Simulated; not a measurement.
**Molecular dynamics, with input and output: Ge$_{2}$H$_{7}$ClO (part 1 of 3)**

System: Ge$_{2}$H$_{7}$ClO.
Method: RKS BHLYP/def2-SVP.

It belongs to a series of runs on one base structure; here: dynamics from the highest image of the converged band. Figures and captions count atoms from 1; the log counts them from 0 in places.

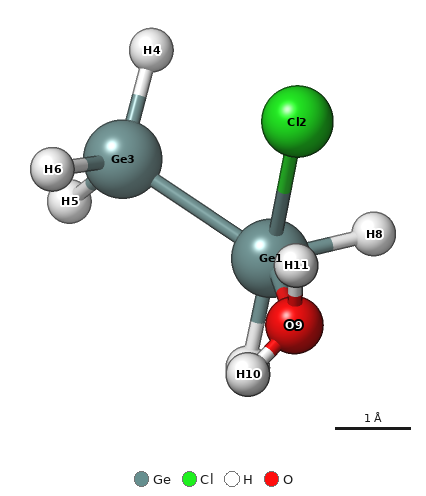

The starting structure (ball-and-stick view, seen at a tilt; atoms are numbered from 1 in the order of the input). Sticks mark near contacts. Bond lengths as drawn: Cl–Ge 2.61 Å, Ge–Ge 2.43 Å, Ge–H 1.52 to 1.56 Å, Ge–O 2.07 Å and H–O 0.96 to 0.99 Å.

The input
```yaml
crystal:
  periodic: [false, false, false]
  atoms:
    - { symbol: Ge, position_ang: [0.298294, 0.362404, -0.121112] }
    - { symbol: Cl, position_ang: [1.178812, -0.822059, 2.034293] }
    - { symbol: Ge, position_ang: [2.449649, -0.346641, -0.995658] }
    - { symbol: H, position_ang: [2.632888, -1.845393, -0.794081] }
    - { symbol: H, position_ang: [2.536606, 0.001507, -2.492055] }
    - { symbol: H, position_ang: [3.528967, 0.442788, -0.253941] }
    - { symbol: H, position_ang: [-0.125194, 1.636334, -0.914372] }
    - { symbol: H, position_ang: [-0.926965, -0.537933, -0.092417] }
    - { symbol: O, position_ang: [0.132426, 1.632553, 1.503732] }
    - { symbol: H, position_ang: [0.497696, 2.517549, 1.444357] }
    - { symbol: H, position_ang: [0.578121, 1.090892, 2.197353] }
basis:
  gaussian: { orbitals: def2-SVP }
hamiltonian:
  xc: { name: BHLYP }
md:
  timestep: 0.5
  n_steps: 200
  ensemble: nve
  temperature: 100.0
  initial_velocities: maxwell_boltzmann
  seed: 3666
```

Run on 4 threads of Arm Neoverse V1, 24 GiB of memory available, shared host.

Command:
```bash
dft run input.yaml --threads 4 --pin off --max-ram 5120MiB --backend cpu --events-out ev --progress --plain --runs-dir out
```

Log
```
Engine: dft, aarch64-unknown-linux-gnu
Functional definition: BHLYP
  parameter a = 0.5
  exchange = (1 - a)*b88_x + a*exact_x
  correlation = lyp_c
1375 factors; integrals over basis functions are off by at most 3.3e-4 eV
mean field evaluation 1: about -127695.9010 eV, gradient 3.7e1 eV
mean field evaluation 2: about -127695.9613 eV, gradient 3.8e1 eV
mean field evaluation 4: about -127698.3049 eV, gradient 1.3e0 eV
mean field evaluation 8: about -127698.3360 eV, gradient 3.0e-2 eV
mean field evaluation 16: about -127698.3360 eV, gradient 2.3e-5 eV
mean field -127698.33597260 eV, -4692.8272899523 hartree, gradient 2.3e-5 eV, S^2 0.000000; 0 other end points of the search recorded, 0 dependent functions left out
the calculation of the forces begins
reference -127698.33616754 eV, -4692.8272971159 hartree; 48, 48 occupied and 83, 83 virtual orbitals, 1375 factors
md step     0: t =     0.00 fs  T =   100.0 K  F+E_penalty+E_count = -127698.33597260 eV  E_kin = 0.116334 eV  conserved = -127698.21963861 eV  (26 SCF iters)
these checks for a lower state are left out or cut short: starts, cluster_reference, orbital_swaps, neighbouring_geometries, increment
1375 factors; integrals over basis functions are off by at most 3.4e-4 eV
mean field -127698.33345495 eV, -4692.8271974303 hartree, gradient 9.1e-6 eV, S^2 0.000000; 0 other end points of the search recorded, 0 dependent functions left out
the calculation of the forces begins
reference -127698.33364992 eV, -4692.8272045953 hartree; 48, 48 occupied and 83, 83 virtual orbitals, 1375 factors
md step     1: t =     0.50 fs  T =    97.9 K  F+E_penalty+E_count = -127698.33345495 eV  E_kin = 0.113860 eV  conserved = -127698.21959454 eV  (25 SCF iters)
[... from here on the SCF iterations and repeated set-up lines of each step are left out, up to the last step ...]
md step     2: t =     1.00 fs  T =    92.0 K  F+E_penalty+E_count = -127698.32651538 eV  E_kin = 0.107021 eV  conserved = -127698.21949476 eV  (25 SCF iters)
md step     3: t =     1.50 fs  T =    83.7 K  F+E_penalty+E_count = -127698.31669438 eV  E_kin = 0.097323 eV  conserved = -127698.21937139 eV  (24 SCF iters)
md step     4: t =     2.00 fs  T =    74.5 K  F+E_penalty+E_count = -127698.30591479 eV  E_kin = 0.086656 eV  conserved = -127698.21925871 eV  (24 SCF iters)
md step     5: t =     2.50 fs  T =    66.0 K  F+E_penalty+E_count = -127698.29594529 eV  E_kin = 0.076764 eV  conserved = -127698.21918169 eV  (24 SCF iters)
md step     6: t =     3.00 fs  T =    59.2 K  F+E_penalty+E_count = -127698.28799959 eV  E_kin = 0.068847 eV  conserved = -127698.21915302 eV  (25 SCF iters)
md step     7: t =     3.50 fs  T =    54.5 K  F+E_penalty+E_count = -127698.28255279 eV  E_kin = 0.063387 eV  conserved = -127698.21916606 eV  (25 SCF iters)
md step     8: t =     4.00 fs  T =    51.8 K  F+E_penalty+E_count = -127698.27941659 eV  E_kin = 0.060210 eV  conserved = -127698.21920616 eV  (25 SCF iters)
md step     9: t =     4.50 fs  T =    50.5 K  F+E_penalty+E_count = -127698.27799129 eV  E_kin = 0.058742 eV  conserved = -127698.21924953 eV  (25 SCF iters)
md step    10: t =     5.00 fs  T =    50.1 K  F+E_penalty+E_count = -127698.27761331 eV  E_kin = 0.058334 eV  conserved = -127698.21927932 eV  (25 SCF iters)
md step    11: t =     5.50 fs  T =    50.3 K  F+E_penalty+E_count = -127698.27782704 eV  E_kin = 0.058538 eV  conserved = -127698.21928933 eV  (25 SCF iters)
md step    12: t =     6.00 fs  T =    50.9 K  F+E_penalty+E_count = -127698.27847560 eV  E_kin = 0.059189 eV  conserved = -127698.21928681 eV  (25 SCF iters)
md step    13: t =     6.50 fs  T =    51.8 K  F+E_penalty+E_count = -127698.27957595 eV  E_kin = 0.060285 eV  conserved = -127698.21929114 eV  (25 SCF iters)
md step    14: t =     7.00 fs  T =    53.1 K  F+E_penalty+E_count = -127698.28104895 eV  E_kin = 0.061732 eV  conserved = -127698.21931647 eV  (25 SCF iters)
md step    15: t =     7.50 fs  T =    54.3 K  F+E_penalty+E_count = -127698.28249375 eV  E_kin = 0.063128 eV  conserved = -127698.21936554 eV  (25 SCF iters)
md step    16: t =     8.00 fs  T =    54.8 K  F+E_penalty+E_count = -127698.28315036 eV  E_kin = 0.063725 eV  conserved = -127698.21942487 eV  (24 SCF iters)
md step    17: t =     8.50 fs  T =    53.8 K  F+E_penalty+E_count = -127698.28211166 eV  E_kin = 0.062642 eV  conserved = -127698.21946983 eV  (24 SCF iters)
md step    18: t =     9.00 fs  T =    50.9 K  F+E_penalty+E_count = -127698.27870052 eV  E_kin = 0.059223 eV  conserved = -127698.21947726 eV  (24 SCF iters)
md step    19: t =     9.50 fs  T =    45.9 K  F+E_penalty+E_count = -127698.27282886 eV  E_kin = 0.053393 eV  conserved = -127698.21943593 eV  (24 SCF iters)
md step    20: t =    10.00 fs  T =    39.4 K  F+E_penalty+E_count = -127698.26516648 eV  E_kin = 0.045814 eV  conserved = -127698.21935248 eV  (24 SCF iters)
md step    21: t =    10.50 fs  T =    32.5 K  F+E_penalty+E_count = -127698.25703571 eV  E_kin = 0.037787 eV  conserved = -127698.21924868 eV  (28 SCF iters)
md step    22: t =    11.00 fs  T =    26.6 K  F+E_penalty+E_count = -127698.25007385 eV  E_kin = 0.030921 eV  conserved = -127698.21915277 eV  (25 SCF iters)
md step    23: t =    11.50 fs  T =    23.0 K  F+E_penalty+E_count = -127698.24579226 eV  E_kin = 0.026703 eV  conserved = -127698.21908967 eV  (24 SCF iters)
md step    24: t =    12.00 fs  T =    22.4 K  F+E_penalty+E_count = -127698.24518361 eV  E_kin = 0.026109 eV  conserved = -127698.21907465 eV  (24 SCF iters)
md step    25: t =    12.50 fs  T =    25.3 K  F+E_penalty+E_count = -127698.24848750 eV  E_kin = 0.029378 eV  conserved = -127698.21910916 eV  (25 SCF iters)
md step    26: t =    13.00 fs  T =    30.9 K  F+E_penalty+E_count = -127698.25516474 eV  E_kin = 0.035982 eV  conserved = -127698.21918320 eV  (25 SCF iters)
md step    27: t =    13.50 fs  T =    38.5 K  F+E_penalty+E_count = -127698.26405262 eV  E_kin = 0.044773 eV  conserved = -127698.21927990 eV  (25 SCF iters)
md step    28: t =    14.00 fs  T =    46.6 K  F+E_penalty+E_count = -127698.27363209 eV  E_kin = 0.054253 eV  conserved = -127698.21937928 eV  (25 SCF iters)
md step    29: t =    14.50 fs  T =    54.0 K  F+E_penalty+E_count = -127698.28233674 eV  E_kin = 0.062874 eV  conserved = -127698.21946292 eV  (25 SCF iters)
md step    30: t =    15.00 fs  T =    59.6 K  F+E_penalty+E_count = -127698.28885039 eV  E_kin = 0.069336 eV  conserved = -127698.21951410 eV  (25 SCF iters)
md step    31: t =    15.50 fs  T =    62.6 K  F+E_penalty+E_count = -127698.29236743 eV  E_kin = 0.072846 eV  conserved = -127698.21952153 eV  (25 SCF iters)
md step    32: t =    16.00 fs  T =    63.0 K  F+E_penalty+E_count = -127698.29276265 eV  E_kin = 0.073278 eV  conserved = -127698.21948467 eV  (25 SCF iters)
md step    33: t =    16.50 fs  T =    61.2 K  F+E_penalty+E_count = -127698.29059205 eV  E_kin = 0.071174 eV  conserved = -127698.21941793 eV  (24 SCF iters)
md step    34: t =    17.00 fs  T =    58.0 K  F+E_penalty+E_count = -127698.28687320 eV  E_kin = 0.067528 eV  conserved = -127698.21934543 eV  (24 SCF iters)
md step    35: t =    17.50 fs  T =    54.5 K  F+E_penalty+E_count = -127698.28271338 eV  E_kin = 0.063423 eV  conserved = -127698.21929002 eV  (24 SCF iters)
md step    36: t =    18.00 fs  T =    51.3 K  F+E_penalty+E_count = -127698.27895952 eV  E_kin = 0.059697 eV  conserved = -127698.21926276 eV  (24 SCF iters)
md step    37: t =    18.50 fs  T =    48.8 K  F+E_penalty+E_count = -127698.27603596 eV  E_kin = 0.056778 eV  conserved = -127698.21925821 eV  (24 SCF iters)
md step    38: t =    19.00 fs  T =    47.1 K  F+E_penalty+E_count = -127698.27401503 eV  E_kin = 0.054750 eV  conserved = -127698.21926488 eV  (24 SCF iters)
md step    39: t =    19.50 fs  T =    46.0 K  F+E_penalty+E_count = -127698.27280119 eV  E_kin = 0.053532 eV  conserved = -127698.21926960 eV  (24 SCF iters)
md step    40: t =    20.00 fs  T =    45.6 K  F+E_penalty+E_count = -127698.27230724 eV  E_kin = 0.053038 eV  conserved = -127698.21926936 eV  (24 SCF iters)
md step    41: t =    20.50 fs  T =    45.8 K  F+E_penalty+E_count = -127698.27252309 eV  E_kin = 0.053258 eV  conserved = -127698.21926523 eV  (26 SCF iters)
md step    42: t =    21.00 fs  T =    46.6 K  F+E_penalty+E_count = -127698.27350302 eV  E_kin = 0.054242 eV  conserved = -127698.21926134 eV  (24 SCF iters)
md step    43: t =    21.50 fs  T =    48.2 K  F+E_penalty+E_count = -127698.27530009 eV  E_kin = 0.056037 eV  conserved = -127698.21926315 eV  (24 SCF iters)
md step    44: t =    22.00 fs  T =    50.4 K  F+E_penalty+E_count = -127698.27787503 eV  E_kin = 0.058597 eV  conserved = -127698.21927788 eV  (27 SCF iters)
md step    45: t =    22.50 fs  T =    53.0 K  F+E_penalty+E_count = -127698.28098589 eV  E_kin = 0.061676 eV  conserved = -127698.21930967 eV  (24 SCF iters)
md step    46: t =    23.00 fs  T =    55.7 K  F+E_penalty+E_count = -127698.28410439 eV  E_kin = 0.064742 eV  conserved = -127698.21936279 eV  (25 SCF iters)
md step    47: t =    23.50 fs  T =    57.6 K  F+E_penalty+E_count = -127698.28640042 eV  E_kin = 0.066975 eV  conserved = -127698.21942575 eV  (25 SCF iters)
md step    48: t =    24.00 fs  T =    58.0 K  F+E_penalty+E_count = -127698.28690877 eV  E_kin = 0.067431 eV  conserved = -127698.21947740 eV  (25 SCF iters)
md step    49: t =    24.50 fs  T =    56.2 K  F+E_penalty+E_count = -127698.28486353 eV  E_kin = 0.065372 eV  conserved = -127698.21949130 eV  (25 SCF iters)
md step    50: t =    25.00 fs  T =    52.1 K  F+E_penalty+E_count = -127698.28010077 eV  E_kin = 0.060651 eV  conserved = -127698.21945023 eV  (25 SCF iters)
md step    51: t =    25.50 fs  T =    46.4 K  F+E_penalty+E_count = -127698.27331251 eV  E_kin = 0.053953 eV  conserved = -127698.21935922 eV  (25 SCF iters)
md step    52: t =    26.00 fs  T =    40.2 K  F+E_penalty+E_count = -127698.26595658 eV  E_kin = 0.046709 eV  conserved = -127698.21924806 eV  (24 SCF iters)
md step    53: t =    26.50 fs  T =    34.9 K  F+E_penalty+E_count = -127698.25979126 eV  E_kin = 0.040633 eV  conserved = -127698.21915847 eV  (24 SCF iters)
md step    54: t =    27.00 fs  T =    31.9 K  F+E_penalty+E_count = -127698.25623314 eV  E_kin = 0.037110 eV  conserved = -127698.21912275 eV  (25 SCF iters)
md step    55: t =    27.50 fs  T =    31.6 K  F+E_penalty+E_count = -127698.25586271 eV  E_kin = 0.036716 eV  conserved = -127698.21914650 eV  (25 SCF iters)
md step    56: t =    28.00 fs  T =    33.6 K  F+E_penalty+E_count = -127698.25832618 eV  E_kin = 0.039116 eV  conserved = -127698.21921035 eV  (25 SCF iters)
md step    57: t =    28.50 fs  T =    37.3 K  F+E_penalty+E_count = -127698.26263245 eV  E_kin = 0.043350 eV  conserved = -127698.21928259 eV  (25 SCF iters)
md step    58: t =    29.00 fs  T =    41.5 K  F+E_penalty+E_count = -127698.26764359 eV  E_kin = 0.048308 eV  conserved = -127698.21933591 eV  (26 SCF iters)
md step    59: t =    29.50 fs  T =    45.7 K  F+E_penalty+E_count = -127698.27250317 eV  E_kin = 0.053144 eV  conserved = -127698.21935868 eV  (25 SCF iters)
md step    60: t =    30.00 fs  T =    49.4 K  F+E_penalty+E_count = -127698.27683606 eV  E_kin = 0.057482 eV  conserved = -127698.21935368 eV  (24 SCF iters)
md step    61: t =    30.50 fs  T =    52.7 K  F+E_penalty+E_count = -127698.28070110 eV  E_kin = 0.061365 eV  conserved = -127698.21933583 eV  (24 SCF iters)
md step    62: t =    31.00 fs  T =    55.9 K  F+E_penalty+E_count = -127698.28435838 eV  E_kin = 0.065035 eV  conserved = -127698.21932367 eV  (24 SCF iters)
md step    63: t =    31.50 fs  T =    59.0 K  F+E_penalty+E_count = -127698.28797685 eV  E_kin = 0.068646 eV  conserved = -127698.21933116 eV  (24 SCF iters)
md step    64: t =    32.00 fs  T =    61.9 K  F+E_penalty+E_count = -127698.29141500 eV  E_kin = 0.072054 eV  conserved = -127698.21936127 eV  (24 SCF iters)
md step    65: t =    32.50 fs  T =    64.3 K  F+E_penalty+E_count = -127698.29417735 eV  E_kin = 0.074773 eV  conserved = -127698.21940408 eV  (24 SCF iters)
md step    66: t =    33.00 fs  T =    65.4 K  F+E_penalty+E_count = -127698.29557864 eV  E_kin = 0.076140 eV  conserved = -127698.21943888 eV  (28 SCF iters)
md step    67: t =    33.50 fs  T =    65.0 K  F+E_penalty+E_count = -127698.29506525 eV  E_kin = 0.075621 eV  conserved = -127698.21944469 eV  (24 SCF iters)
md step    68: t =    34.00 fs  T =    62.9 K  F+E_penalty+E_count = -127698.29255536 eV  E_kin = 0.073148 eV  conserved = -127698.21940768 eV  (24 SCF iters)
md step    69: t =    34.50 fs  T =    59.6 K  F+E_penalty+E_count = -127698.28864262 eV  E_kin = 0.069311 eV  conserved = -127698.21933208 eV  (24 SCF iters)
md step    70: t =    35.00 fs  T =    56.1 K  F+E_penalty+E_count = -127698.28451571 eV  E_kin = 0.065271 eV  conserved = -127698.21924475 eV  (24 SCF iters)
md step    71: t =    35.50 fs  T =    53.6 K  F+E_penalty+E_count = -127698.28154849 eV  E_kin = 0.062367 eV  conserved = -127698.21918163 eV  (24 SCF iters)
md step    72: t =    36.00 fs  T =    52.9 K  F+E_penalty+E_count = -127698.28071840 eV  E_kin = 0.061544 eV  conserved = -127698.21917441 eV  (24 SCF iters)
md step    73: t =    36.50 fs  T =    54.1 K  F+E_penalty+E_count = -127698.28213254 eV  E_kin = 0.062905 eV  conserved = -127698.21922784 eV  (25 SCF iters)
md step    74: t =    37.00 fs  T =    56.4 K  F+E_penalty+E_count = -127698.28496580 eV  E_kin = 0.065652 eV  conserved = -127698.21931423 eV  (25 SCF iters)
md step    75: t =    37.50 fs  T =    58.9 K  F+E_penalty+E_count = -127698.28787592 eV  E_kin = 0.068485 eV  conserved = -127698.21939130 eV  (25 SCF iters)
md step    76: t =    38.00 fs  T =    60.4 K  F+E_penalty+E_count = -127698.28965434 eV  E_kin = 0.070229 eV  conserved = -127698.21942555 eV  (25 SCF iters)
md step    77: t =    38.50 fs  T =    60.5 K  F+E_penalty+E_count = -127698.28974612 eV  E_kin = 0.070337 eV  conserved = -127698.21940947 eV  (25 SCF iters)
md step    78: t =    39.00 fs  T =    59.3 K  F+E_penalty+E_count = -127698.28837831 eV  E_kin = 0.069019 eV  conserved = -127698.21935947 eV  (25 SCF iters)
md step    79: t =    39.50 fs  T =    57.6 K  F+E_penalty+E_count = -127698.28630198 eV  E_kin = 0.066994 eV  conserved = -127698.21930758 eV  (24 SCF iters)
md step    80: t =    40.00 fs  T =    55.9 K  F+E_penalty+E_count = -127698.28432764 eV  E_kin = 0.065049 eV  conserved = -127698.21927844 eV  (24 SCF iters)
md step    81: t =    40.50 fs  T =    54.7 K  F+E_penalty+E_count = -127698.28292755 eV  E_kin = 0.063644 eV  conserved = -127698.21928315 eV  (24 SCF iters)
md step    82: t =    41.00 fs  T =    53.9 K  F+E_penalty+E_count = -127698.28205528 eV  E_kin = 0.062739 eV  conserved = -127698.21931648 eV  (24 SCF iters)
md step    83: t =    41.50 fs  T =    53.2 K  F+E_penalty+E_count = -127698.28122007 eV  E_kin = 0.061858 eV  conserved = -127698.21936184 eV  (24 SCF iters)
md step    84: t =    42.00 fs  T =    51.9 K  F+E_penalty+E_count = -127698.27974177 eV  E_kin = 0.060343 eV  conserved = -127698.21939900 eV  (24 SCF iters)
md step    85: t =    42.50 fs  T =    49.6 K  F+E_penalty+E_count = -127698.27707288 eV  E_kin = 0.057663 eV  conserved = -127698.21940956 eV  (25 SCF iters)
md step    86: t =    43.00 fs  T =    46.2 K  F+E_penalty+E_count = -127698.27308538 eV  E_kin = 0.053702 eV  conserved = -127698.21938329 eV  (25 SCF iters)
md step    87: t =    43.50 fs  T =    42.0 K  F+E_penalty+E_count = -127698.26822683 eV  E_kin = 0.048904 eV  conserved = -127698.21932285 eV  (24 SCF iters)
md step    88: t =    44.00 fs  T =    38.0 K  F+E_penalty+E_count = -127698.26346781 eV  E_kin = 0.044221 eV  conserved = -127698.21924676 eV  (25 SCF iters)
```
